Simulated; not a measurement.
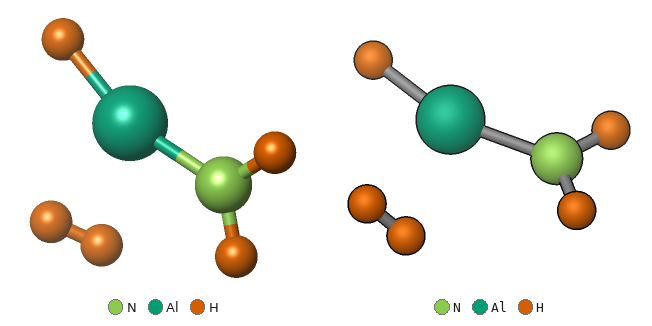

(Drawn from a calculation with the program.)

The same structure drawn twice, from different directions.

Charge +1, singlet.

### Count the atoms of each element.

AlH5N(+), 7 atoms: 1 aluminium, 5 hydrogen and 1 nitrogen. Judged by distances it falls into 2 fragments: AlH3N, H2.

### How many bonds of each kind are drawn?

2 N–H, 1 Al–N, 1 Al–H, 1 H–H. Sticks follow a distance rule.

The run behind this (7 atoms in its input) needed 7 s of wall time on 2 threads of Arm Neoverse V2. The host was shared, so the time is rough. The program was a development build.
